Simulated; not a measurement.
**Nudged elastic band, with input and output: TiNH3Cl2OF (part 1 of 2)**

TiNH3Cl2OF, multiplicity 2, computed with UKS PBE/def2-SVP.

The run did not end well. It belongs to a series of runs on one base structure; here: band between the two ends.

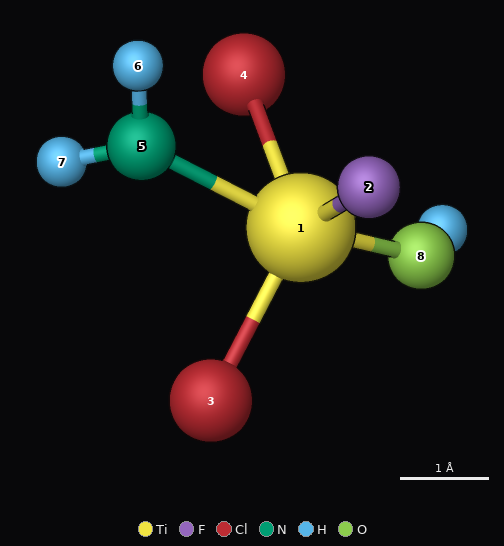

*The starting structure (ball-and-stick view, seen at a tilt; atoms are numbered from 1 in the order of the input). Sticks mark near contacts.*

### Input file
```yaml
crystal:
  periodic: [false, false, false]
  atoms:
    - { symbol: Ti, position_ang: [0.058297, -0.638025, 1.118924] }
    - { symbol: F, position_ang: [-0.296097, -2.195275, 1.833632] }
    - { symbol: Cl, position_ang: [2.069731, -0.544401, 0.16922] }
    - { symbol: Cl, position_ang: [-1.784352, 0.710092, 0.440509] }
    - { symbol: "N", position_ang: [-0.748428, -1.255583, -0.750244] }
    - { symbol: H, position_ang: [-1.615692, -1.80853, -0.840112] }
    - { symbol: H, position_ang: [-0.573262, -0.764038, -1.639883] }
    - { symbol: O, position_ang: [0.231957, 0.430107, 2.530932] }
    - { symbol: H, position_ang: [-0.148355, 1.289954, 2.784621] }
magnetization:
  spin_polarized: true
  initial_magnetization: 1
basis:
  gaussian: { orbitals: def2-SVP }
hamiltonian:
  xc: pbe
neb:
  order_check: false
  images: 5
  f_tol: 0.05
  max_iterations: 60
  final_atoms:
    - { symbol: Ti, position_ang: [-0.81905201, -0.29948468, 0.93770283] }
    - { symbol: F, position_ang: [-1.73630776, -1.43228191, 1.90786602] }
    - { symbol: Cl, position_ang: [1.18780013, 1.10868454, 0.19181609] }
    - { symbol: Cl, position_ang: [-2.28750448, 1.27509834, 0.40510859] }
    - { symbol: "N", position_ang: [-0.42109658, -1.46835834, -0.4494259] }
    - { symbol: H, position_ang: [-0.86365344, -2.38592516, -0.56726906] }
    - { symbol: H, position_ang: [0.13366563, -1.19896848, -1.27039517] }
    - { symbol: O, position_ang: [0.57061311, 0.04775802, 2.26427601] }
    - { symbol: H, position_ang: [1.4293344, -0.42222133, 2.2279196] }
  initial_path:
    images:
      - { positions_ang: [[0.058297, -0.638025, 1.118924], [-0.296097, -2.195275, 1.833632], [2.069731, -0.544401, 0.16922], [-1.784352, 0.710092, 0.440509], [-0.748428, -1.255583, -0.750244], [-1.615692, -1.80853, -0.840112], [-0.573262, -0.764038, -1.639883], [0.231957, 0.430107, 2.530932], [-0.148355, 1.289954, 2.784621]] }
      - { positions_ang: [[0.06095247, -0.42935854, 0.75493218], [-0.20892501, -1.48012504, 1.92380753], [2.15694138, -0.41476582, -0.10583872], [-1.48057685, 1.1433592, 0.03629975], [-0.82707806, -1.37291179, -0.74683398], [-1.60815452, -1.93793741, -0.59436736], [-0.68769057, -1.12265699, -1.68389916], [0.11838471, 0.26086147, 2.89799012], [-0.33005456, 0.57783591, 3.16550863]] }
      - { positions_ang: [[0.06360795, -0.22069207, 0.39094036], [-0.12175301, -0.76497508, 2.01398306], [2.24415177, -0.28513065, -0.38089743], [-1.17680171, 1.57662641, -0.3679095], [-0.90572812, -1.49024057, -0.74342396], [-1.60061705, -2.06734483, -0.34862271], [-0.80211914, -1.48127598, -1.72791531], [0.00481242, 0.09161595, 3.26504824], [-0.51175411, -0.13428217, 3.54639626]] }
      - { positions_ang: [[0.06626342, -0.01202561, 0.02694854], [-0.03458102, -0.04982512, 2.10415859], [2.33136215, -0.15549547, -0.65595615], [-0.87302656, 2.00989361, -0.77211875], [-0.98437819, -1.60756936, -0.74001393], [-1.59307957, -2.19675224, -0.10287807], [-0.9165477, -1.83989498, -1.77193147], [-0.10875986, -0.07762958, 3.63210636], [-0.69345367, -0.84640026, 3.92728389]] }
      - { positions_ang: [[-0.22884172, -0.1078453, 0.3305333], [-0.60182326, -0.51064405, 2.03872773], [1.95017481, 0.26589787, -0.3733654], [-1.3445192, 1.76496186, -0.37970964], [-0.79661765, -1.56116569, -0.64315126], [-1.34993753, -2.25980988, -0.25767507], [-0.56647659, -1.62625281, -1.6047527], [0.11769779, -0.03583371, 3.17616291], [0.01414235, -0.70500729, 3.36082913]] }
      - { positions_ang: [[-0.52394686, -0.20366499, 0.63411806], [-1.16906551, -0.97146298, 1.97329687], [1.56898747, 0.68729121, -0.09077466], [-1.81601184, 1.5200301, 0.01269947], [-0.60885712, -1.51476201, -0.54628858], [-1.10679548, -2.32286752, -0.41247206], [-0.21640548, -1.41261064, -1.43757394], [0.34415545, 0.00596215, 2.72021946], [0.72173838, -0.56361431, 2.79437436]] }
      - { positions_ang: [[-0.81905201, -0.29948468, 0.93770283], [-1.73630776, -1.43228191, 1.90786602], [1.18780013, 1.10868454, 0.19181609], [-2.28750448, 1.27509834, 0.40510859], [-0.42109658, -1.46835834, -0.4494259], [-0.86365344, -2.38592516, -0.56726906], [0.13366563, -1.19896848, -1.27039517], [0.57061311, 0.04775802, 2.26427601], [1.4293344, -0.42222133, 2.2279196]] }
```

Run on 4 threads of Intel Xeon (Granite Rapids), 32 GiB of memory available, shared host.

Command:
```bash
dft run input.yaml --threads 4 --pin off --max-ram 5120MiB --backend cpu --events-out ev --progress --plain --runs-dir out
```

### What the program printed
```
Engine: dft, x86_64-unknown-linux-gnu
Functional definition: PBE
  parameter kappa = 0.804
  parameter beta = 0.06672455060314922
  exchange = pbe_x(kappa = kappa, mu = beta*pi^2/3)
  correlation = pbe_c(beta = beta)
1407 factors; their error is unknown
mean field evaluation 1: about -54413.6793 eV, gradient 6.5e1 eV
mean field evaluation 2: about -54032.2712 eV, gradient 2.9e2 eV
mean field evaluation 4: about -54402.5179 eV, gradient 9.1e1 eV
mean field evaluation 8: about -54431.2442 eV, gradient 1.7e-1 eV
mean field -54431.24453508 eV, -2000.3113418414 hartree, gradient 1.4e-5 eV, S^2 0.753746; 0 other end points of the search recorded, 0 dependent functions left out
the calculation of the forces begins
reference -54431.24463672 eV, -2000.3113455767 hartree; 42, 41 occupied and 82, 83 virtual orbitals, 1407 factors
1407 factors; their error is unknown
mean field evaluation 16: about -54356.4672 eV, gradient 1.4e2 eV
mean field evaluation 32: about -54428.3703 eV, gradient 5.6e0 eV
mean field -54430.52000690 eV, -2000.2847159221 hartree, gradient 1.4e-5 eV, S^2 0.753470; 4 other end points of the search recorded, 0 dependent functions left out
[... from here on the field's lines of each further geometry are left out, up to the last ...]
WARN: NEB end point (image 6): max|allowed force component| = 5.484e-2 eV/Å (the criterion of neb.relax_end_points is 1.000e-2). That is over neb.f_tol: it is no minimum, so the barrier can be far off. Relax it first
NEB iter   1: max|band force component| = 5.849e1 eV/Å  barrier→ = 12.2556 eV  barrier← = 11.5310 eV  Δτ_max = 0.1994 Å  (886 SCF iters)
NEB iter   2: max|band force component| = 1.473e1 eV/Å  barrier→ = 4.5604 eV  barrier← = 3.8359 eV  Δτ_max = 0.2000 Å  (297 SCF iters)
NEB iter   3: max|band force component| = 8.961e0 eV/Å  barrier→ = 2.9515 eV  barrier← = 2.2269 eV  Δτ_max = 0.1995 Å  (298 SCF iters)
NEB iter   4: max|band force component| = 3.469e0 eV/Å  barrier→ = 2.2019 eV  barrier← = 1.4774 eV  Δτ_max = 0.2000 Å  (281 SCF iters)
NEB iter   5: max|band force component| = 2.394e0 eV/Å  barrier→ = 2.0731 eV  barrier← = 1.3486 eV  Δτ_max = 0.1972 Å  (249 SCF iters)
NEB iter   6: max|band force component| = 2.251e0 eV/Å  barrier→ = 2.0188 eV  barrier← = 1.2943 eV  Δτ_max = 0.1011 Å  (248 SCF iters)
NEB iter   7: max|band force component| = 1.750e0 eV/Å  barrier→ = 1.9840 eV  barrier← = 1.2595 eV  Δτ_max = 0.1028 Å  (247 SCF iters)
NEB iter   8: max|band force component| = 1.087e0 eV/Å  barrier→ = 1.9553 eV  barrier← = 1.2308 eV  Δτ_max = 0.1015 Å  (276 SCF iters)
NEB iter   9: max|band force component| = 2.675e-1 eV/Å  barrier→ = 1.9482 eV  barrier← = 1.2236 eV  CI = image 3  Δτ_max = 0.2000 Å  (330 SCF iters)
NEB iter  10: max|band force component| = 4.053e-1 eV/Å  barrier→ = 1.9263 eV  barrier← = 1.2018 eV  CI = image 3  Δτ_max = 0.1022 Å  (377 SCF iters)
NEB iter  11: max|band force component| = 3.019e-1 eV/Å  barrier→ = 1.9193 eV  barrier← = 1.1947 eV  CI = image 3  Δτ_max = 0.1032 Å  (286 SCF iters)
NEB iter  12: max|band force component| = 2.711e-1 eV/Å  barrier→ = 1.9052 eV  barrier← = 1.1807 eV  CI = image 3  Δτ_max = 0.1023 Å  (354 SCF iters)
NEB iter  13: max|band force component| = 3.677e-1 eV/Å  barrier→ = 1.9020 eV  barrier← = 1.1774 eV  CI = image 3  Δτ_max = 0.0504 Å  (370 SCF iters)
NEB iter  14: max|band force component| = 1.896e-1 eV/Å  barrier→ = 1.9089 eV  barrier← = 1.1844 eV  CI = image 3  Δτ_max = 0.0503 Å  (370 SCF iters)
NEB iter  15: max|band force component| = 1.173e-1 eV/Å  barrier→ = 1.9159 eV  barrier← = 1.1913 eV  CI = image 3  Δτ_max = 0.0503 Å  (371 SCF iters)
NEB iter  16: max|band force component| = 2.303e-1 eV/Å  barrier→ = 1.9215 eV  barrier← = 1.1970 eV  CI = image 3  Δτ_max = 0.0250 Å  (343 SCF iters)
NEB iter  17: max|band force component| = 9.771e-2 eV/Å  barrier→ = 1.9248 eV  barrier← = 1.2003 eV  CI = image 3  Δτ_max = 0.0502 Å  (313 SCF iters)
NEB iter  18: max|band force component| = 1.047e-1 eV/Å  barrier→ = 1.9292 eV  barrier← = 1.2047 eV  CI = image 3  Δτ_max = 0.0502 Å  (318 SCF iters)
NEB iter  19: max|band force component| = 9.964e-2 eV/Å  barrier→ = 1.9343 eV  barrier← = 1.2098 eV  CI = image 3  Δτ_max = 0.0508 Å  (304 SCF iters)
NEB iter  20: max|band force component| = 1.915e-1 eV/Å  barrier→ = 1.9385 eV  barrier← = 1.2140 eV  CI = image 3  Δτ_max = 0.0251 Å  (348 SCF iters)
NEB iter  21: max|band force component| = 1.834e-1 eV/Å  barrier→ = 1.9395 eV  barrier← = 1.2150 eV  CI = image 3  Δτ_max = 0.0251 Å  (309 SCF iters)
NEB iter  22: max|band force component| = 2.171e-1 eV/Å  barrier→ = 1.9398 eV  barrier← = 1.2153 eV  CI = image 3  Δτ_max = 0.0503 Å  (340 SCF iters)
NEB iter  23: max|band force component| = 2.569e-1 eV/Å  barrier→ = 1.9382 eV  barrier← = 1.2137 eV  CI = image 3  Δτ_max = 0.1011 Å  (332 SCF iters)
NEB iter  24: max|band force component| = 3.836e-1 eV/Å  barrier→ = 1.9388 eV  barrier← = 1.2143 eV  CI = image 3  Δτ_max = 0.2000 Å  (272 SCF iters)
NEB iter  25: max|band force component| = 5.489e-1 eV/Å  barrier→ = 1.9329 eV  barrier← = 1.2083 eV  CI = image 3  Δτ_max = 0.1003 Å  (339 SCF iters)
NEB iter  26: max|band force component| = 5.027e-1 eV/Å  barrier→ = 1.9322 eV  barrier← = 1.2076 eV  CI = image 3  Δτ_max = 0.1008 Å  (342 SCF iters)
NEB iter  27: max|band force component| = 4.381e-1 eV/Å  barrier→ = 1.9228 eV  barrier← = 1.1983 eV  CI = image 3  Δτ_max = 0.0992 Å  (370 SCF iters)
NEB iter  28: max|band force component| = 6.872e-1 eV/Å  barrier→ = 1.9159 eV  barrier← = 1.1914 eV  CI = image 3  Δτ_max = 0.0498 Å  (380 SCF iters)
NEB iter  29: max|band force component| = 5.580e-1 eV/Å  barrier→ = 1.9117 eV  barrier← = 1.1871 eV  CI = image 3  Δτ_max = 0.0500 Å  (359 SCF iters)
NEB iter  30: max|band force component| = 3.520e-1 eV/Å  barrier→ = 1.9073 eV  barrier← = 1.1828 eV  CI = image 3  Δτ_max = 0.1003 Å  (368 SCF iters)
NEB iter  31: max|band force component| = 1.334e0 eV/Å  barrier→ = 1.8968 eV  barrier← = 1.1723 eV  CI = image 3  Δτ_max = 0.0510 Å  (371 SCF iters)
NEB iter  32: max|band force component| = 6.082e-1 eV/Å  barrier→ = 1.8901 eV  barrier← = 1.1656 eV  CI = image 3  Δτ_max = 0.1040 Å  (406 SCF iters)
NEB iter  33: max|band force component| = 5.033e-1 eV/Å  barrier→ = 1.8781 eV  barrier← = 1.1536 eV  CI = image 3  Δτ_max = 0.1030 Å  (356 SCF iters)
NEB iter  34: max|band force component| = 4.658e-1 eV/Å  barrier→ = 1.8618 eV  barrier← = 1.1373 eV  CI = image 3  Δτ_max = 0.1004 Å  (314 SCF iters)
NEB iter  35: max|band force component| = 3.563e-1 eV/Å  barrier→ = 1.8629 eV  barrier← = 1.1383 eV  CI = image 3  Δτ_max = 0.1022 Å  (345 SCF iters)
NEB iter  36: max|band force component| = 2.393e-1 eV/Å  barrier→ = 1.8533 eV  barrier← = 1.1287 eV  CI = image 3  Δτ_max = 0.2000 Å  (352 SCF iters)
NEB iter  37: max|band force component| = 3.292e-1 eV/Å  barrier→ = 1.8516 eV  barrier← = 1.1271 eV  CI = image 3  Δτ_max = 0.0999 Å  (350 SCF iters)
NEB iter  38: max|band force component| = 3.098e-1 eV/Å  barrier→ = 1.8520 eV  barrier← = 1.1274 eV  CI = image 3  Δτ_max = 0.0999 Å  (295 SCF iters)
NEB iter  39: max|band force component| = 2.222e-1 eV/Å  barrier→ = 1.8500 eV  barrier← = 1.1255 eV  CI = image 3  Δτ_max = 0.1005 Å  (242 SCF iters)
NEB iter  40: max|band force component| = 2.694e-1 eV/Å  barrier→ = 1.8480 eV  barrier← = 1.1235 eV  CI = image 3  Δτ_max = 0.1010 Å  (276 SCF iters)
NEB iter  41: max|band force component| = 3.499e-1 eV/Å  barrier→ = 1.8453 eV  barrier← = 1.1208 eV  CI = image 3  Δτ_max = 0.1014 Å  (297 SCF iters)
NEB iter  42: max|band force component| = 5.172e-1 eV/Å  barrier→ = 1.8429 eV  barrier← = 1.1183 eV  CI = image 3  Δτ_max = 0.2000 Å  (282 SCF iters)
NEB iter  43: max|band force component| = 1.034e0 eV/Å  barrier→ = 1.8488 eV  barrier← = 1.1243 eV  CI = image 3  Δτ_max = 0.1994 Å  (287 SCF iters)
NEB iter  44: max|band force component| = 6.980e-1 eV/Å  barrier→ = 1.8472 eV  barrier← = 1.1227 eV  CI = image 3  Δτ_max = 0.2000 Å  (273 SCF iters)
NEB iter  45: max|band force component| = 5.151e-1 eV/Å  barrier→ = 1.8423 eV  barrier← = 1.1178 eV  CI = image 3  Δτ_max = 0.1976 Å  (275 SCF iters)
NEB iter  46: max|band force component| = 3.930e-1 eV/Å  barrier→ = 1.8376 eV  barrier← = 1.1131 eV  CI = image 3  Δτ_max = 0.1984 Å  (283 SCF iters)
NEB iter  47: max|band force component| = 2.673e-1 eV/Å  barrier→ = 1.8321 eV  barrier← = 1.1076 eV  CI = image 3  Δτ_max = 0.1988 Å  (287 SCF iters)
NEB iter  48: max|band force component| = 3.419e-1 eV/Å  barrier→ = 1.8582 eV  barrier← = 1.1337 eV  CI = image 3  Δτ_max = 0.0998 Å  (284 SCF iters)
NEB iter  49: max|band force component| = 2.562e-1 eV/Å  barrier→ = 1.8364 eV  barrier← = 1.1119 eV  CI = image 3  Δτ_max = 0.2000 Å  (251 SCF iters)
NEB iter  50: max|band force component| = 2.319e-1 eV/Å  barrier→ = 1.8142 eV  barrier← = 1.0897 eV  CI = image 3  Δτ_max = 0.2000 Å  (270 SCF iters)
NEB iter  51: max|band force component| = 2.301e-1 eV/Å  barrier→ = 1.7958 eV  barrier← = 1.0713 eV  CI = image 3  Δτ_max = 0.2000 Å  (227 SCF iters)
NEB iter  52: max|band force component| = 1.805e-1 eV/Å  barrier→ = 1.7736 eV  barrier← = 1.0491 eV  CI = image 3  Δτ_max = 0.2000 Å  (221 SCF iters)
NEB iter  53: max|band force component| = 2.234e-1 eV/Å  barrier→ = 1.7601 eV  barrier← = 1.0356 eV  CI = image 3  Δτ_max = 0.1973 Å  (244 SCF iters)
NEB iter  54: max|band force component| = 1.487e-1 eV/Å  barrier→ = 1.7644 eV  barrier← = 1.0399 eV  CI = image 3  Δτ_max = 0.1989 Å  (259 SCF iters)
NEB iter  55: max|band force component| = 1.484e-1 eV/Å  barrier→ = 1.7458 eV  barrier← = 1.0212 eV  CI = image 3  Δτ_max = 0.1983 Å  (263 SCF iters)
NEB iter  56: max|band force component| = 2.137e-1 eV/Å  barrier→ = 1.7513 eV  barrier← = 1.0268 eV  CI = image 3  Δτ_max = 0.1003 Å  (260 SCF iters)
NEB iter  57: max|band force component| = 2.195e-1 eV/Å  barrier→ = 1.7456 eV  barrier← = 1.0211 eV  CI = image 3  Δτ_max = 0.1003 Å  (211 SCF iters)
NEB iter  58: max|band force component| = 1.566e-1 eV/Å  barrier→ = 1.7313 eV  barrier← = 1.0068 eV  CI = image 3  Δτ_max = 0.0998 Å  (212 SCF iters)
NEB iter  59: max|band force component| = 1.942e-1 eV/Å  barrier→ = 1.7179 eV  barrier← = 0.9934 eV  CI = image 3  Δτ_max = 0.0995 Å  (206 SCF iters)
the calculation of the forces begins
reference -54431.06277770 eV, -2000.3046623808 hartree; 42, 41 occupied and 82, 83 virtual orbitals, 1407 factors
these checks for a lower state are left out or cut short: starts, cluster_reference, orbital_swaps, neighbouring_geometries, increment
1407 factors; their error is unknown
mean field -54431.10763867 eV, -2000.3063109913 hartree, gradient 1.8e-5 eV, S^2 0.754190; 0 other end points of the search recorded, 0 dependent functions left out
the calculation of the forces begins
reference -54431.10774021 eV, -2000.3063147226 hartree; 42, 41 occupied and 82, 83 virtual orbitals, 1407 factors
NEB iter  60: max|band force component| = 2.292e-1 eV/Å  barrier→ = 1.7027 eV  barrier← = 0.9782 eV  CI = image 3  Δτ_max = 0.1990 Å  (212 SCF iters)
```

The PBE/def2-SVP path search behind this (9 atoms in its input) lasted 12 min of wall time on 4 threads of Intel Xeon 6975P-C (Granite Rapids). The machine was shared with other jobs. The program was a development build.
